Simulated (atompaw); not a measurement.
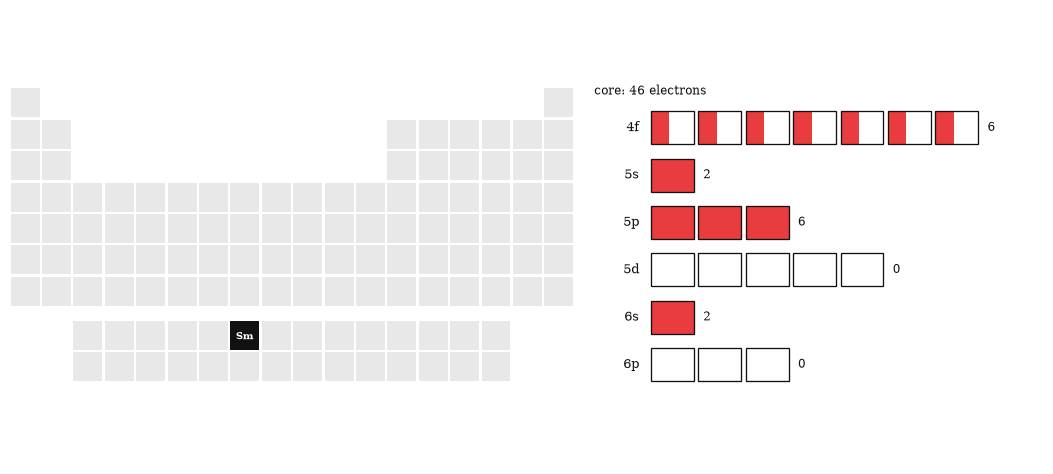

**Figure 1.** Left, the place of samarium in the periodic table; right, the valence shells of the reference configuration: a box for each of the 2l + 1 orbitals, shaded by the share of the shell that is filled, with the electron count at the right.

# Pseudopotential generation for Sm

System: samarium (Sm, Z = 62), core [Kr] 4d10, reference valence 4f6 5s2 5p6 5d0 6s2 6p0, valence charge 16.
Method: PAW (atompaw) potential, PBE, scalar-relativistic, made with atompaw 4.2.0.5.

## The input
```
Sm 62
GGA-PBE scalarrelativistic loggrid 2001 logderivrange -5 5 251
6 6 5 4 0 0
6 1 0
5 2 0
4 3 6
0 0 0
c
c
c
c
v
v
c
c
c
v
v
c
c
v
v
3
3.00 2.25 2.80 2.02
n
n
y
1.1
n
y
0.7
n
custom rrkj gramschmidtortho sinc
bessel
2.05
3.00
2.15
3.00
3.00
3.00
1.35
1.35
```

The lines that ask for output files, and the closing END, are left off the end of the input.

Launched with:
```bash
atompaw < Sm.input > Sm.log
```

## The program's output
```
 Completed calculations for Sm (AE)

 Exchange-correlation type: GGA, Perdew-Burke-Ernzerhof

 Radial integration grid is logarithmic
 r0 =   1.0892634E-04 h =   6.7534333E-03   n =      2001 rmax =   8.0000000E+01

 Scalar relativistic calculation

 AEatom converged in  37 iterations
   nz     =  62.00
   delta  =       3.629307602930E-16

 All Electron Orbital energies:
  n  l      occupancy      energy
  1  0      2.0000000E+00 -3.4309351E+03
  2  0      2.0000000E+00 -5.6064492E+02
  3  0      2.0000000E+00 -1.2283510E+02
  4  0      2.0000000E+00 -2.4407939E+01
  5  0      2.0000000E+00 -3.1803140E+00
  6  0      2.0000000E+00 -2.6333891E-01
  2  1      6.0000000E+00 -5.0008363E+02
  3  1      6.0000000E+00 -1.0390628E+02
  4  1      6.0000000E+00 -1.8188759E+01
  5  1      6.0000000E+00 -1.7075059E+00
  6  1      0.0000000E+00 -8.8812685E-02
  3  2      1.0000000E+01 -7.8293926E+01
  4  2      1.0000000E+01 -9.4666409E+00
  5  2      0.0000000E+00 -1.2367959E-01
  4  3      6.0000000E+00 -1.8165950E-01

 Total energy
   Total                    :   -20854.42520813740703

 ---
 Completed calculations for Sm (SC)

 Exchange-correlation type: GGA, Perdew-Burke-Ernzerhof

 Radial integration grid is logarithmic
 r0 =   1.0892634E-04 h =   6.7534333E-03   n =      2001 rmax =   8.0000000E+01

 Scalar relativistic calculation

 SCatom converged in   4 iterations
   nz     =  62.00
   delta  =       1.997669211466E-16

 Valence Electron Orbital energies:
  n  l      occupancy      energy
   5  0      2.0000000E+00 -3.1803140E+00
   6  0      2.0000000E+00 -2.6333891E-01
   5  1      6.0000000E+00 -1.7075059E+00
   6  1      0.0000000E+00 -8.8812685E-02
   5  2      0.0000000E+00 -1.2367960E-01
   4  3      6.0000000E+00 -1.8165950E-01

 Total energy
   Total                    :   -20854.42520813142983
   Valence                  :     -603.82809669701464

 PAW parameters:
       lmax =            3
         rc =    3.0036347465589861
        irc =         1515
   rc_shape =    2.2618137698625072
    rc_vloc =    2.8074771552126645
    rc_core =    2.0301437755134444
   Vloc: truncated form - Vps(r)=A.sin(qr)/r for r<rc
   Projector type: RRKJ pseudization + Gram-Schmidt ortho.
   Sinc^2 compensation charge shape zeroed at   2.2618E+00

 Number of basis functions     8
 No.   n  nodes  l      Energy         Cp coeff         Occ
  1    5    4    0   -0.3180314E+01  0.1000000E+01  0.2000000E+01
  2    6    5    0   -0.2633389E+00  0.8807511E+00  0.2000000E+01
  3    5    3    1   -0.1707506E+01  0.1000000E+01  0.6000000E+01
  4    6    4    1   -0.8881268E-01  0.2957176E+00  0.0000000E+00
  5    5    2    2   -0.1236796E+00  0.1000000E+01  0.0000000E+00
  6  999    3    2    0.1100000E+01  0.3541703E+00  0.0000000E+00
  7    4    0    3   -0.1816595E+00  0.1000000E+01  0.6000000E+01
  8  999    1    3    0.7000000E+00  0.1285530E+00  0.0000000E+00

 Eigenvalues of overlap operator (in the basis of projectors):
    1        5.81978886E-02
    2        1.23277471E-01
    3        2.56315689E-01
    4        1.42714620E+00
    5        3.04597707E+00
    6        7.41991663E+00
    7        1.73110447E+01
    8        2.43018232E+01

 Orbital leakage outside PAW augmentation regions
   orb  is_core?  %out_of_sphere
   1 0    T           0.00
   2 0    T           0.00
   3 0    T           0.00
   4 0    T           0.00
   5 0    F           0.52
   6 0    F          81.71
   2 1    T           0.00
   3 1    T           0.00
   4 1    T           0.00
   5 1    F           2.88
   6 1    F          95.21
   3 2    T           0.00
   4 2    T           0.00
   5 2    F          49.09
   4 3    F           1.79

 Summary of PAW energies
   Total valence energy     :   -603.82809464259617
   Smooth energy            :     97.87571348180222
   One center               :   -701.70380812439839
   Smooth kinetic           :     61.81130694791936
   Vloc energy              :     42.83600319045295
   Smooth exch-corr         :    -17.32564086538491
   One-center xc            :   -453.16742900024536
```

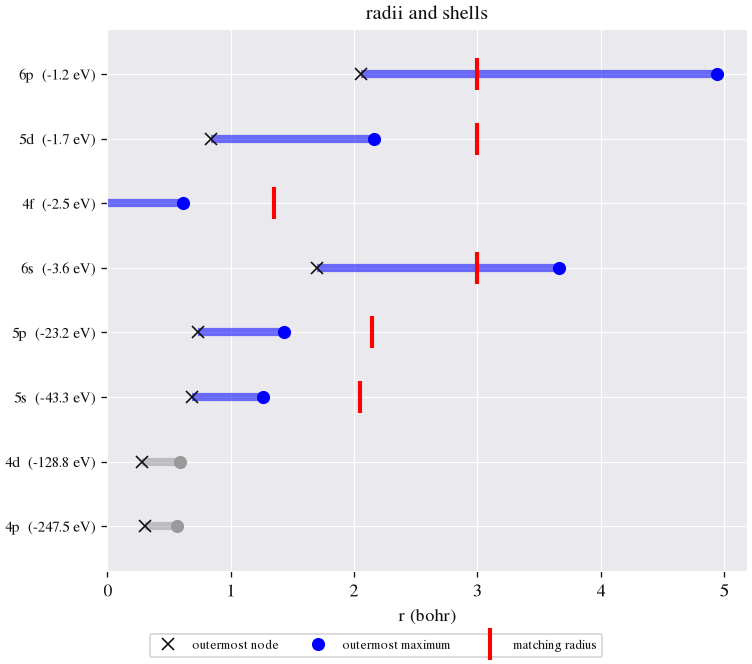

**Figure 2.** Outer shells of the all-electron reference atom: each bar runs from the outermost node (or the nucleus) to the outermost maximum of u(r); the tick is the radius chosen for the pseudo-wave. Shells without a tick have no pseudo-wave of their own. Levels, nodes and maxima are from ld1.x, scalar-relativistic.

- Radii against the shells: 5s: 2.05 bohr, outside the maximum; 5p: 2.15 bohr, outside the maximum; 6s: 3.00 bohr, between node and maximum; 4f: 1.35 bohr, outside the maximum; 5d: 3.00 bohr, outside the maximum; 6p: 3.00 bohr, between node and maximum.

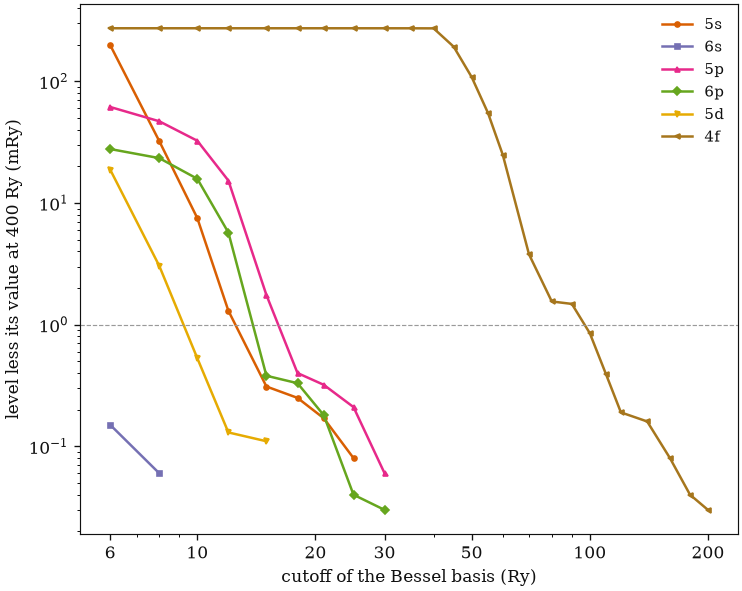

**Figure 3.** The pseudo-atom Hamiltonian at the reference potential is diagonalised in spherical Bessel functions (20 bohr box) up to the cutoff. Curves: distance of each valence level from its value at 400 Ry.

- Hardest occupied shell: 4f: its level needs 100 Ry to come within 1 mRy, against 18 Ry for 5p.
- Cutoffs from which each level stays within 1 mRy: 5s: 15 Ry; 6s: 6 Ry or less; 5p: 18 Ry; 6p: 15 Ry; 5d: 10 Ry; 4f: 100 Ry.
- Cutoffs for 10 and 1 mRy in the occupation-weighted sum of levels: 80 Ry and 140 Ry, on the ladder of cutoffs that was run.

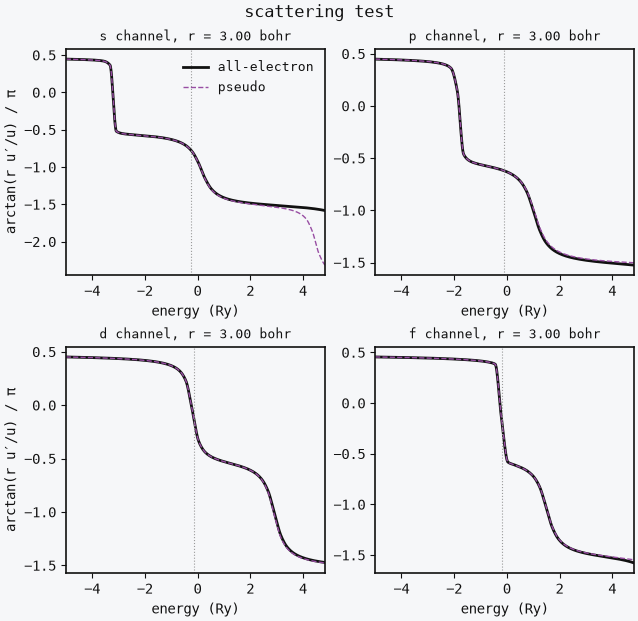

**Figure 4.** Unwrapped phase arctan(r u′/u) in units of π against energy, all-electron (solid) and pseudo (dashed); the pseudo phase is matched to the all-electron one at the reference energy. Here u = r R(r). A near-vertical step is a level narrower than the spacing of the points behind the curves. The dotted line marks the reference energy of the channel.

- Ghost states: Going away from the reference energies, the phases part by more than π/2 in: s at about 4.5 Ry (above its reference energy, pseudo phase lower). Such a step is either a state that only one of the two atoms has or an ordinary level shifted in energy. The separate test gives: no ghost state below the valence levels in the s, p, d, f channels.
- First channel to depart above its reference energy: the p channel: its phase error passes 0.05 rad 1.0 Ry above its reference energy, against 2.8 Ry for s.
- Range over which the phases agree within 0.05 rad: s: up to about 2.5 Ry; p: up to about 0.9 Ry; d: up to about 2.8 Ry; f: up to about 4.4 Ry.

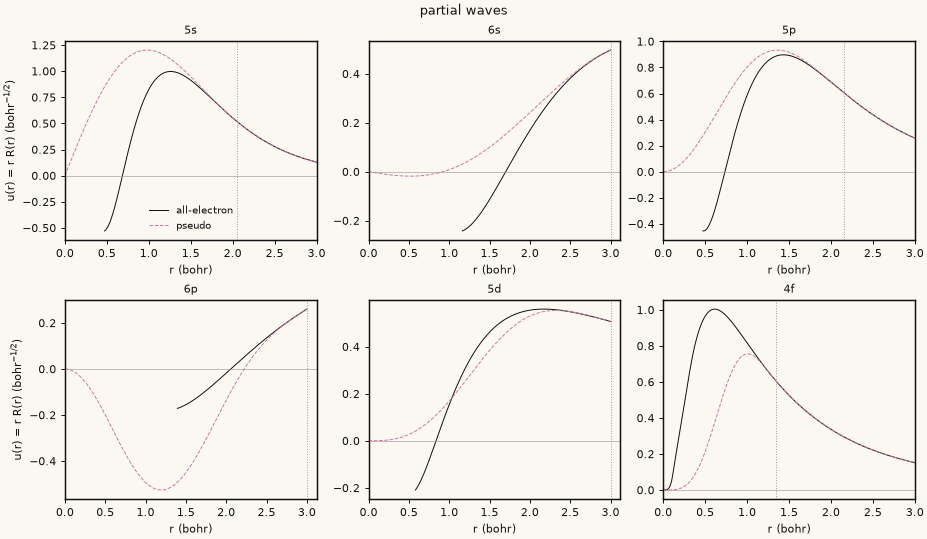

**Figure 5.** Pseudo-waves (dashed) against the all-electron radial functions (solid). Dotted lines mark the matching radii. The innermost oscillations of some all-electron curves aren't drawn. Pseudo-waves: 5s has no node; 6s has a node at about 0.9 bohr; 5p has no node; 6p has a node at about 2.2 bohr; 5d has no node; 4f has no node. A node in 6s and 6p is allowed, since a lower shell of the same l is also in the valence.

## Key numbers

- outcome: generated
- cutoffs needed: 80 Ry and 140 Ry (the cutoffs, on a coarse ladder, from which the occupation-weighted sum of valence levels, in a spherical-Bessel basis at the reference potential, stays within 10 and 1 mRy of its value at 400 Ry); ghost states and empty shells don't enter this sum
- ghost test: no ghost state below the valence levels in the s, p, d, f channels (spherical-Bessel basis up to 400 Ry, 20 bohr box)
- lowest eigenvalue of the overlap operator S in a Bessel basis (separate test): 0.042 (p channel)
- overlap eigenvalues printed by atompaw (projector basis): 0.0582, 0.123, 0.256, 1.43, 3.05, 7.42, 17.3, 24.3
- share of each valence orbital outside the PAW sphere: 5s 1 %, 6s 82 %, 5p 3 %, 6p 95 %, 5d 49 %, 4f 2 %
- range over which the phases arctan(r u′/u) at the test radius agree within 0.05 rad (a looser test near the poles than one of phase shifts): s: up to about 2.5 Ry; p: up to about 0.9 Ry; d: up to about 2.8 Ry; f: up to about 4.4 Ry
- valence energy, all-electron and PAW: −603.8281 and −603.8281 Ry
- hardware: 1 CPU thread, shared host
- wall time: 23 s

## Remarks

The overlap operator is close to singular, which makes the set fragile in plane-wave runs.
